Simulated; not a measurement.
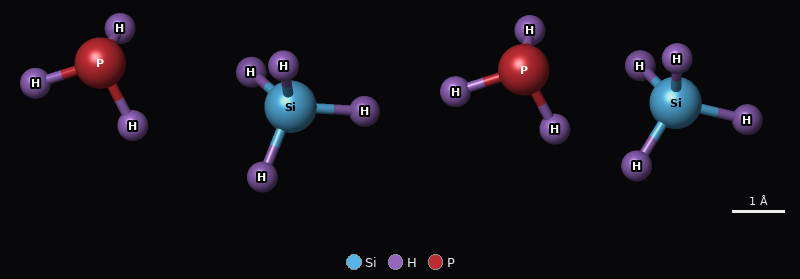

Two geometries of SiPH₇, drawn at one scale. One is the start of a relaxation, the other its converged end. The picture is a ball-and-stick view, seen at a tilt.

Theory: RKS r2SCANh/6-31G* in the program. (no spin polarisation; force threshold 0.03 eV/Å; at most 50 steps)

Question: Which of the two is the end point?

Answer: The left one is the relaxed one. The run was meant to prepare an end point of a later path (reaction) calculation, from a guessed geometry; whether the relaxed structure still is that end point isn't judged here. Over 5 geometry steps the energy falls by 0.218 eV. The largest force component goes from 0.45 to 0.017 eV/Å. An H atom moves most after the best rigid fit: 0.59 Å. Largest moves by element: H 0.59 Å, P 0.51 Å, Si 0.33 Å. Among the contacts that change: H–Si 1.469 → 1.485 Å.

The r2SCANh/6-31G* relaxation behind this (9 atoms in its input) took 17 s of wall time on one thread of Arm Neoverse V2, with a peak memory of 0.12 GiB. The host was shared with other jobs. The program was a development build.
